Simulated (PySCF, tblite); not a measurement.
# C5H9BrOSi2: geometry, infrared bands and NMR shifts

What infrared bands and NMR shifts should C5H9BrOSi2 (`C#C[Si@](Br)([SiH2]O)C1CC1`) show?

The runs use tblite 0.8.0 and PySCF 2.14.0, with density-fitted response routines of our own; the level of theory stands in each step. All values are computed, except where a source is named. Atoms are numbered from 0 throughout.

### 1 The molecule as given

18 atoms, charge 0, multiplicity 1; geometry from: force field or distance geometry start.

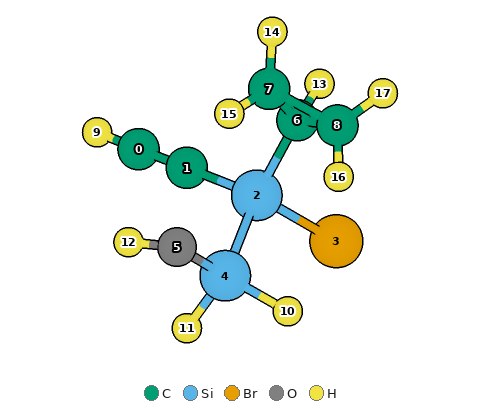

The starting geometry (carbon teal, silicon blue, bromine amber, oxygen grey, hydrogen yellow), atoms numbered.

### 2 Geometry optimisation with GFN2-xTB

What the job is given:

```
{"job": {"kind": "relax", "xc": "GFN2-xTB", "basis": "xTB"}, "charge": 0, "multiplicity": 1}
C      2.562400    -2.159700     0.715600
C      1.753000    -1.496500     0.109400
Si     0.569100    -0.498700    -0.761600
Br     0.604000    -1.153700    -2.945200
Si     1.101800     1.655300    -0.676000
O      0.862500     2.378700     0.834700
C     -1.127100    -0.870200    -0.127900
C     -1.660900    -0.229900     1.130800
C     -2.243800     0.103800    -0.228100
H      3.255900    -2.754000     1.239000
H      0.340300     2.383500    -1.735700
H      2.525100     1.774200    -1.064200
H      1.623700     2.179500     1.438300
H     -1.424000    -1.943800    -0.318200
H     -2.330500    -0.842900     1.793000
H     -1.147900     0.592000     1.624100
H     -2.002900     1.131400    -0.626400
H     -3.269500    -0.242700    -0.413400
```

Run with:

```console
$ OMP_NUM_THREADS=1 python probes_run.py task.json out
```

One launch serves the whole session: the jobs run in the order shown.

Log:

```text
step      E/eV     max force
  0    -731.04882    2.813
  1    -731.25216    5.174
  2    -731.24474    4.895
  3    -731.42711    0.688
  4    -731.45035    0.462
  5    -731.49049    1.056
  6    -731.52698    0.954
  7    -731.55646    0.455
  8    -731.57115    0.292
  9    -731.57798    0.217
 10    -731.58240    0.210
 11    -731.58782    0.218
 12    -731.59327    0.260
 13    -731.59720    0.193
 14    -731.59930    0.091
 15    -731.60046    0.070
 16    -731.60134    0.080
 17    -731.60214    0.085
 18    -731.60297    0.074
 19    -731.60383    0.072
 20    -731.60457    0.076
 21    -731.60513    0.080
 22    -731.60563    0.072
 23    -731.60615    0.061
 24    -731.60661    0.048
 25    -731.60697    0.042
 26    -731.60727    0.042
 27    -731.60763    0.050
 28    -731.60806    0.062
 29    -731.60843    0.048
 30    -731.60867    0.041
 31    -731.60885    0.042
 32    -731.60905    0.045
 33    -731.60928    0.055
 34    -731.60952    0.046
 35    -731.60972    0.042
 36    -731.60990    0.031
 37    -731.61005    0.033
 38    -731.61018    0.029
 39    -731.61029    0.029
 40    -731.61043    0.031
 41    -731.61062    0.047
 42    -731.61090    0.059
 43    -731.61118    0.046
 44    -731.61139    0.032
 45    -731.61153    0.029
 46    -731.61163    0.031
 47    -731.61172    0.028
 48    -731.61178    0.018
 49    -731.61183    0.021
 50    -731.61187    0.020
 51    -731.61194    0.029
 52    -731.61202    0.027
 53    -731.61211    0.025
 54    -731.61220    0.025
 55    -731.61229    0.024
 56    -731.61239    0.028
 57    -731.61249    0.023
 58    -731.61258    0.021
 59    -731.61265    0.020
 60    -731.61273    0.024
 61    -731.61284    0.028
 62    -731.61297    0.030
 63    -731.61308    0.019
 64    -731.61314    0.016
 65    -731.61318    0.018
 66    -731.61323    0.020
 67    -731.61329    0.020
 68    -731.61336    0.018
 69    -731.61342    0.020
 70    -731.61348    0.021
 71    -731.61354    0.020
 72    -731.61362    0.020
 73    -731.61370    0.025
 74    -731.61378    0.023
 75    -731.61386    0.019
 76    -731.61396    0.034
 77    -731.61408    0.041
 78    -731.61421    0.032
 79    -731.61432    0.021
 80    -731.61438    0.019
 81    -731.61443    0.016
 82    -731.61447    0.018
 83    -731.61452    0.018
 84    -731.61456    0.020
 85    -731.61460    0.014
 86    -731.61463    0.014
 87    -731.61465    0.014
 88    -731.61469    0.020
 89    -731.61475    0.025
 90    -731.61482    0.022
 91    -731.61487    0.021
 92    -731.61493    0.022
 93    -731.61499    0.020
 94    -731.61506    0.027
 95    -731.61512    0.019
 96    -731.61516    0.013
 97    -731.61518    0.013
 98    -731.61521    0.018
 99    -731.61527    0.029
100    -731.61537    0.033
101    -731.61548    0.023
102    -731.61554    0.015
103    -731.61557    0.014
104    -731.61560    0.013
105    -731.61564    0.018
106    -731.61571    0.023
107    -731.61578    0.035
108    -731.61581    0.064
109    -731.61585    0.015
110    -731.61587    0.018
111    -731.61592    0.029
112    -731.61597    0.034
113    -731.61605    0.030
114    -731.61611    0.021
115    -731.61616    0.012
116    -731.61619    0.013
117    -731.61623    0.015
118    -731.61627    0.017
119    -731.61632    0.018
120    -731.61635    0.009
```

Along the way: (not every step is listed) (the energy doesn't fall at every step)

| step | energy from step 0 (eV) | largest force (eV/Å) |
| --- | --- | --- |
| 0 | 0.0000 | 2.8128 |
| 1 | -0.2033 | 5.1740 |
| 2 | -0.1959 | 4.8952 |
| 3 | -0.3783 | 0.6884 |
| 4 | -0.4015 | 0.4619 |
| 5 | -0.4417 | 1.0558 |
| 6 | -0.4782 | 0.9543 |
| 7 | -0.5076 | 0.4548 |
| 8 | -0.5223 | 0.2922 |
| 18 | -0.5542 | 0.0744 |
| 28 | -0.5592 | 0.0617 |
| 38 | -0.5614 | 0.0291 |
| 48 | -0.5630 | 0.0181 |
| 58 | -0.5638 | 0.0214 |
| 68 | -0.5645 | 0.0185 |
| 78 | -0.5654 | 0.0324 |
| 88 | -0.5659 | 0.0196 |
| 98 | -0.5664 | 0.0177 |
| 108 | -0.5670 | 0.0639 |
| 115 | -0.5673 | 0.0122 |
| 116 | -0.5674 | 0.0130 |
| 117 | -0.5674 | 0.0154 |
| 118 | -0.5675 | 0.0170 |
| 119 | -0.5675 | 0.0185 |
| 120 | -0.5675 | 0.0088 |

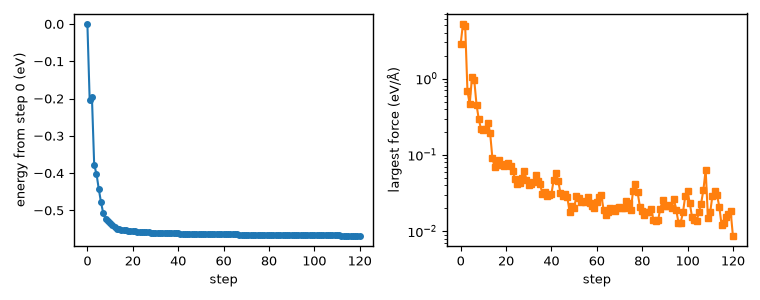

Energy and force, step by step.

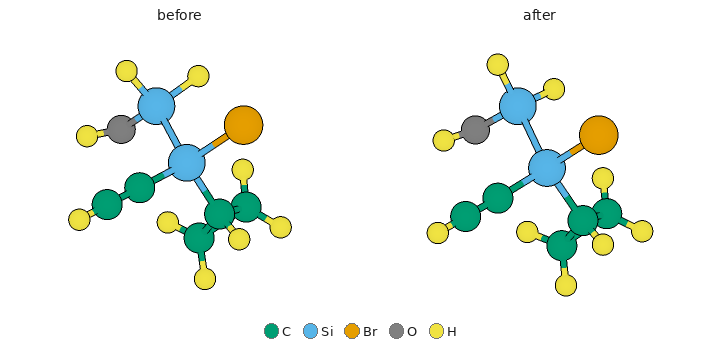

The geometry before (left) and after (right).

Close pairs (by a distance rule), those that changed most:

| bond | before (Å) | after (Å) | change (Å) |
| --- | --- | --- | --- |
| Si2–Si4 | 2.221 | 2.313 | +0.093 |
| C1–Si2 | 1.776 | 1.860 | +0.084 |
| Si4–O5 | 1.692 | 1.626 | -0.066 |
| C8–H16 | 1.128 | 1.081 | -0.047 |
| C6–H13 | 1.130 | 1.085 | -0.045 |
| C7–H14 | 1.124 | 1.080 | -0.044 |
| O5–H12 | 0.992 | 0.952 | -0.040 |
| Si2–C6 | 1.848 | 1.886 | +0.037 |

The next job starts from the end point, and lists it.

### 3 Vibrational analysis with GFN2-xTB

What the job is given:

```
{"job": {"kind": "ir", "xc": "GFN2-xTB", "basis": "xTB"}, "charge": 0, "multiplicity": 1}
C      2.481425    -2.172419     0.874942
C      1.710431    -1.504100     0.237312
Si     0.560183    -0.445067    -0.770236
Br     0.748838    -1.319077    -2.861392
Si     1.122916     1.798755    -0.789959
O      1.172961     2.329410     0.746695
C     -1.175247    -0.908533    -0.195937
C     -1.693969    -0.307888     1.080721
C     -2.271091     0.121128    -0.224827
H      3.145769    -2.768972     1.432185
H      0.094969     2.666738    -1.352506
H      2.413622     2.007214    -1.451401
H      1.835297     2.062322     1.375895
H     -1.490755    -1.927303    -0.396523
H     -2.289911    -0.928055     1.733441
H     -1.065751     0.391862     1.612842
H     -2.040140     1.115169    -0.581477
H     -3.268305    -0.204868    -0.481431
```

Log:

```text
mode    cm-1     km/mol
  1      -8.8      0.60
  2      31.0      1.22
  3      59.9      0.40
  4      73.3      1.85
  5      76.4      0.68
  6     100.6      7.95
  7     114.4      4.04
  8     169.6      1.05
  9     233.7      0.37
 10     240.2    146.63
 11     254.9     13.66
 12     259.3      7.39
 13     291.8     38.98
 14     367.1     31.34
 15     426.5     20.33
 16     472.3     95.37
 17     602.6     18.27
 18     659.2     40.86
 19     677.2     56.59
 20     680.4     70.12
 21     695.5     96.45
 22     729.1    139.93
 23     768.1    214.41
 24     773.7    427.81
 25     806.7      2.24
 26     847.1      9.99
 27     891.0    158.21
 28     958.3      0.07
 29     998.7     37.25
 30    1023.5     13.09
 31    1072.1      1.51
 32    1076.9      0.08
 33    1103.7      0.32
 34    1155.8      0.26
 35    1237.6      0.61
 36    1343.8     16.56
 37    1452.0      0.28
 38    1491.3      0.54
 39    2191.9     34.59
 40    2229.0    296.77
 41    2292.9    219.26
 42    3015.8     29.09
 43    3071.4     14.53
 44    3079.4     12.53
 45    3085.8     21.78
 46    3098.4     61.34
 47    3352.3      0.23
 48    3689.7     15.57
```

The strongest bands and the atoms that carry them (share of the mass-weighted mode):

| cm⁻¹ | km/mol | atoms |
| --- | --- | --- |
| 240 | 146.6 | H12 71 % |
| 696 | 96.5 | Si2 37 %, H9 16 %, C6 15 % |
| 729 | 139.9 | H11 54 %, H10 33 % |
| 768 | 214.4 | H12 61 %, H10 17 %, O5 11 % |
| 774 | 427.8 | H11 40 %, H10 39 %, H12 10 % |
| 891 | 158.2 | O5 55 %, Si4 38 % |
| 2229 | 296.8 | H11 96 % |
| 2293 | 219.3 | H10 96 % |

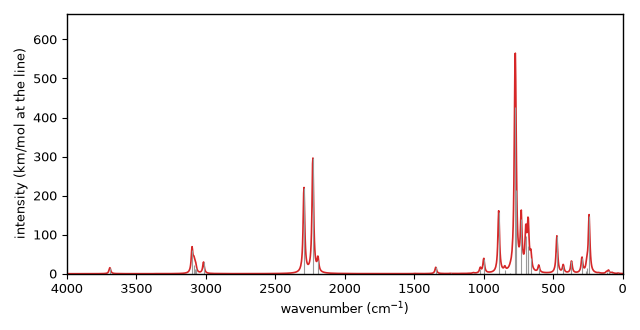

The infrared spectrum from these modes, unscaled. Lines are broadened to a width of 14 cm⁻¹ (Lorentzian).

### 4 Shielding tensors: PBE0/pcSseg-1

Settings changed since step 3:

```diff
@@ -1,2 +1,2 @@
-{"job": {"kind": "ir", "xc": "GFN2-xTB", "basis": "xTB"}, "charge": 0, "multiplicity": 1}
+{"job": {"kind": "nmr", "xc": "PBE0", "basis": "pcSseg-1"}, "charge": 0, "multiplicity": 1}
 C      2.481425    -2.172419     0.874942
```

With the program's defaults for keys left out, this is: GIAO PBE0/pcSseg-1 NMR shielding, non-relativistic, gas phase.

Log:

```text
coarse grid: 73488 points
cycle   1  E = -3422.9806806194  dE = -5.936e-02  |g| = 1.066e+00  |ddm| = 4.131e+00
cycle   2  E = -3422.8015851723  dE =  1.791e-01  |g| = 1.303e+00  |ddm| = 2.025e+00
cycle   3  E = -3423.1168224214  dE = -3.152e-01  |g| = 2.757e-01  |ddm| = 1.597e+00
cycle   4  E = -3423.1295045614  dE = -1.268e-02  |g| = 5.720e-02  |ddm| = 2.649e-01
cycle   5  E = -3423.1301469736  dE = -6.424e-04  |g| = 1.868e-02  |ddm| = 6.910e-02
cycle   6  E = -3423.1302253596  dE = -7.839e-05  |g| = 5.500e-03  |ddm| = 2.132e-02
cycle   7  E = -3423.1302300947  dE = -4.735e-06  |g| = 3.394e-03  |ddm| = 6.368e-03
cycle   8  E = -3423.1302329572  dE = -2.863e-06  |g| = 6.764e-04  |ddm| = 2.727e-03
final grid: 152528 points
cycle   9  E = -3423.1301663850  dE =  1.020e-07  |g| = 1.114e-03  |ddm| = 3.020e-03
cycle  10  E = -3423.1301655458  dE =  8.392e-07  |g| = 2.132e-03  |ddm| = 2.523e-03
cycle  11  E = -3423.1301666738  dE = -1.128e-06  |g| = 3.293e-04  |ddm| = 1.619e-03
cycle  12  E = -3423.1301667024  dE = -2.860e-08  |g| = 2.270e-05  |ddm| = 2.925e-04
cycle  13  E = -3423.1301667025  dE = -1.291e-10  |g| = 6.109e-06  |ddm| = 3.031e-05
converged SCF energy = -3423.1301667025

GIAO shielding tensors (ppm)
atom      isotropic    diamagn.    paramagn.     s11        s22        s33       span
  0 C       81.456     261.317    -179.862      1.030      7.953    235.384    234.354
  1 C       95.808     261.693    -165.885     -7.555      2.824    292.154    299.709
  2 Si     362.614     879.033    -516.419    318.347    372.144    397.350     79.003
  3 Br    2620.460    3124.635    -504.175   2377.063   2632.319   2851.998    474.935
  4 Si     381.971     877.652    -495.681    335.476    345.875    464.560    129.084
  5 O      331.074     387.837     -56.763    292.305    337.874    363.042     70.738
  6 C      179.245     255.722     -76.477    147.937    168.987    220.811     72.874
  7 C      182.833     252.164     -69.330    155.374    178.484    214.643     59.268
  8 C      181.541     254.430     -72.888    153.739    176.708    214.178     60.438
  9 H       29.405      33.598      -4.193     24.356     24.425     39.435     15.079
 10 H       26.563      28.176      -1.613     23.747     25.738     30.204      6.456
 11 H       26.346      27.105      -0.760     22.196     26.079     30.763      8.567
 12 H       31.075      31.473      -0.398     23.155     26.172     43.898     20.743
 13 H       31.243      31.585      -0.342     24.140     29.186     40.402     16.263
 14 H       30.906      30.552       0.354     25.037     25.953     41.727     16.690
 15 H       31.170      32.655      -1.485     24.580     29.296     39.633     15.053
 16 H       31.009      32.347      -1.338     24.533     29.030     39.465     14.932
 17 H       30.848      30.343       0.504     24.962     25.992     41.589     16.627
```

Run time: 2.2 min. Hardware: 1 thread of Arm Neoverse N1, shared host; peak memory 1.1 GiB.

Shifts follow as δ = σ(reference) − σ, with reference shieldings (ppm) from runs at the same level and on the same kind of geometry: 1H TMS 31.72, 13C TMS 186.9, 29Si TMS 349.2, 17O H2O 336.1, 79Br HBr 2622. The references are single molecules in the gas phase, so shifts against H2O, NH3, PH3, H3PO4 or CFCl3 are not on the usual liquid scales and can be off by tens of ppm.

| atoms | environment | σ (ppm) | δ (ppm) | δ scaled to CDCl3 |
| --- | --- | --- | --- | --- |
| C0 | terminal alkyne carbon | 81.5 | 105.5 | 101.0 |
| C1 | alkyne carbon | 95.8 | 91.1 | 87.0 |
| C6 | three-membered-ring carbon | 179.2 | 7.7 | 5.6 |
| C8 | three-membered-ring carbon | 181.5 | 5.4 | 3.3 |
| C7 | three-membered-ring carbon | 182.8 | 4.1 | 2.1 |
| H11 | hydrogen on a silicon bonded to O, Si | 26.35 | 5.37 | – |
| H10 | hydrogen on a silicon bonded to O, Si | 26.56 | 5.15 | – |
| H9 | hydrogen on a terminal alkyne carbon | 29.41 | 2.31 | 2.28 |
| H17 | hydrogen on a three-membered-ring carbon | 30.85 | 0.87 | 0.92 |
| H14 | hydrogen on a three-membered-ring carbon | 30.91 | 0.81 | 0.87 |
| H16 | hydrogen on a three-membered-ring carbon | 31.01 | 0.71 | 0.77 |
| H12 | hydrogen on an oxygen bonded to Si | 31.08 | 0.64 | – |
| H15 | hydrogen on a three-membered-ring carbon | 31.17 | 0.55 | 0.62 |
| H13 | hydrogen on a three-membered-ring carbon | 31.24 | 0.47 | 0.55 |
| Si2 | silicon bonded to 2 C, Br, Si | 362.6 | -13.5 | – |
| Si4 | silicon bonded to O, Si, 2 H | 382.0 | -32.8 | – |
| Br3 | bromine bonded to Si | 2620 | 2 | – |
| O5 | oxygen bonded to Si, H | 331.1 | 5.0 | – |

The scaled column applies a straight-line fit of computed shieldings to shifts measured in CDCl3, with any fitted terms for Cl, Br or S neighbours (root-mean-square error 0.16 ppm for H, 1.9 ppm for C).

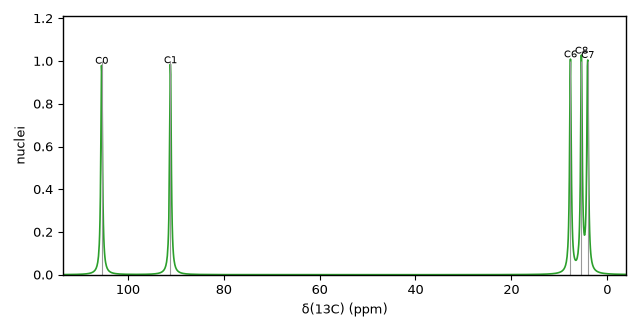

13C lines at the computed shifts, without couplings. Lines are broadened to a width of 0.41 ppm (Lorentzian).

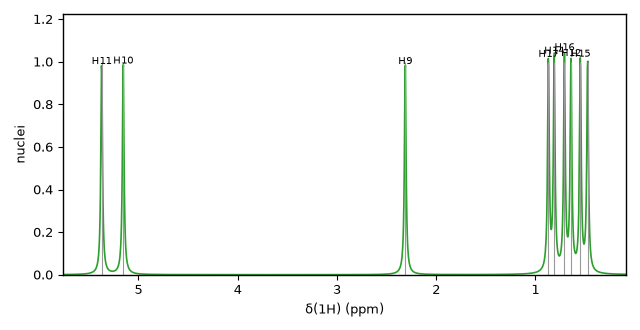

1H lines at the computed shifts, without couplings. Lines are broadened to a width of 0.02 ppm (Lorentzian).

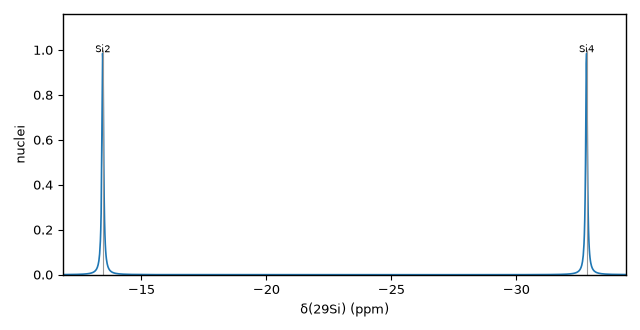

29Si lines at the computed shifts, without couplings. Lines are broadened to a width of 0.08 ppm (Lorentzian).

Charges from the same density, by scheme (e):

| atoms | Mulliken | IAO | Hirshfeld | ESP fit |
| --- | --- | --- | --- | --- |
| C0 | -0.22 | -0.19 | -0.08 | -0.44 |
| C1 | -0.16 | -0.32 | -0.17 | 0.12 |
| Si2 | 0.76 | 0.70 | 0.29 | -0.22 |
| Br3 | -0.39 | -0.28 | -0.14 | -0.11 |
| Si4 | 0.65 | 0.76 | 0.33 | 0.65 |
| O5 | -0.55 | -0.80 | -0.30 | -0.68 |
| C6 | -0.54 | -0.41 | -0.13 | -0.11 |
| C7 | -0.20 | -0.28 | -0.09 | -0.31 |
| C8 | -0.20 | -0.28 | -0.09 | -0.31 |

IAO charges:

C0 -0.19; C1 -0.32; Si2 0.70; Br3 -0.28; Si4 0.76; O5 -0.80; C6 -0.41; C7 -0.28; C8 -0.28; H9 0.20; H10 -0.11; H11 -0.13; H12 0.37; H13 0.16; H14 0.15; H15 0.15; H16 0.14; H17 0.15

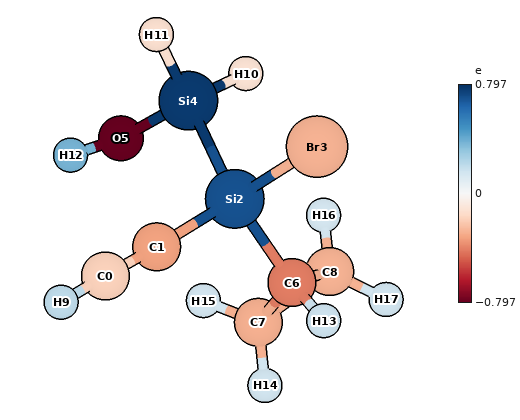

IAO charges, as colours on the atoms.

Mayer bond orders: C0–C1 2.56, C1–Si2 0.87, Si2–Br3 0.86, Si2–Si4 0.87, Si4–O5 0.98, Si2–C6 0.89, C6–C7 0.94, C7–C8 0.97, C8–C6 0.95.

Ring of atoms C6, C7, C8: NICS(0) -44.2, NICS(1) -8.4, NICS(1)zz -24.1 ppm (means of both faces).

In rings of three or four atoms NICS is ruled by the nearby σ bonds, so it says little on aromaticity.

Orbitals, density, ELF and potential are computed afterwards from the orbital file.

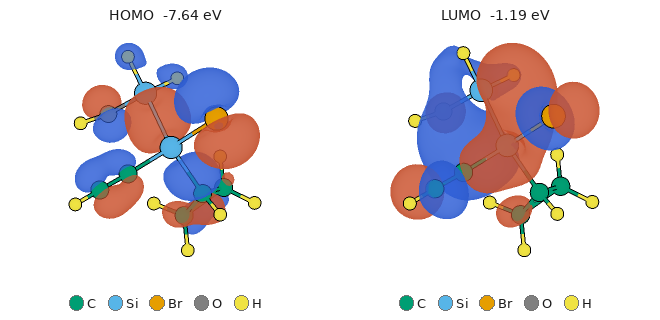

Frontier orbitals at PBE0/pcSseg-1; each surface holds 70 % of the orbital's density, blue and red mark the sign.

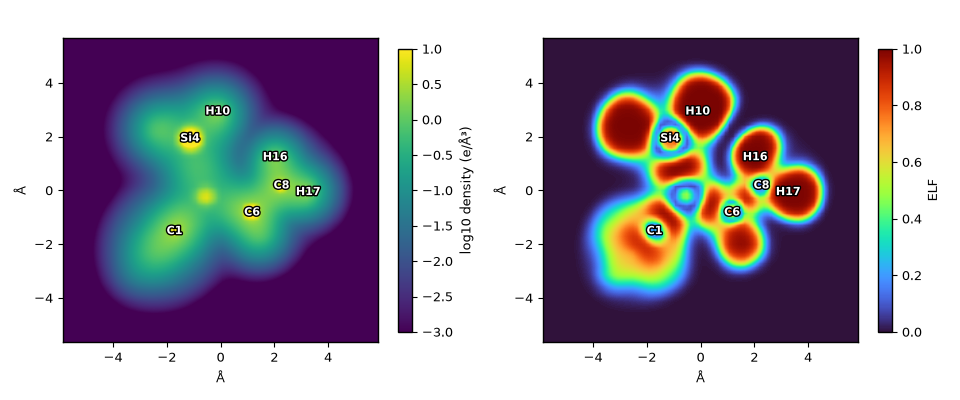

Density (left) and ELF (right) in a plane through or near 7 of the atoms.

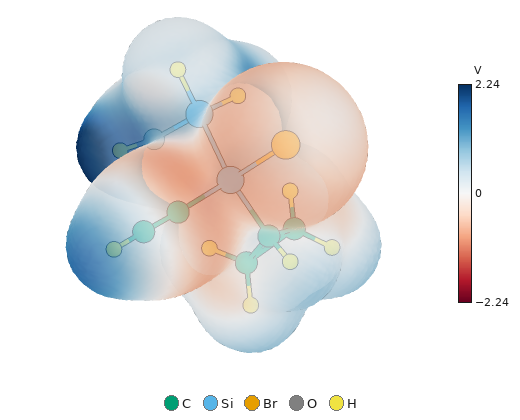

The potential that a unit positive charge feels on the 0.002 e/bohr³ surface, from -0.98 V near O5 to 2.24 V near H12.

### 5 Summary of results

| quantity | value |
| --- | --- |
| strongest single infrared mode (GFN2-xTB) | 774 cm⁻¹, 428 km/mol |
| zero-point energy (GFN2-xTB) | 76.2 kcal/mol |
| 13C shifts against TMS (PBE0/pcSseg-1) | 105.5, 91.1, 7.7, 5.4, 4.1 ppm |
| 1H shifts against TMS (PBE0/pcSseg-1) | 5.37, 5.15, 2.31, 0.87, 0.81, 0.71, 0.64, 0.55, 0.47 ppm |
| 29Si shifts against TMS (PBE0/pcSseg-1) | -13.5, -32.8 ppm |
| 79Br shifts against HBr (PBE0/pcSseg-1) | 2 ppm |
| 17O shifts against H2O (PBE0/pcSseg-1) | 5.0 ppm |
| surface potential, least and greatest | -0.98 V and 2.24 V |

**Reading.** The optimisation took 120 steps and gained 0.568 eV; among the close pairs (by a distance rule), Si2–Si4 changed most, from 2.221 to 2.313 Å. The lowest mode is slightly imaginary (9i cm⁻¹), a soft motion within the noise of the Hessian, so the minimum is not strictly shown. The strongest single mode, at 774 cm⁻¹, moves mainly H11 and H10. GFN2-xTB is a fitted tight-binding method: band positions and strengths are rough. Its intensities can rank the bands wrongly. At PBE0/pcSseg-1: The widest tensor belongs to Br3: span 475 ppm, with a paramagnetic part of -504 ppm. At PBE0/pcSseg-1, counted by nearest atom on the grid, the HOMO lies on Br3 37 %; Si2, Si4 about 11 % each, the LUMO on Si2 23 %; Si4 13 %. Spin-orbit coupling is left out, which matters for shieldings and couplings at and beside the heavy atoms.
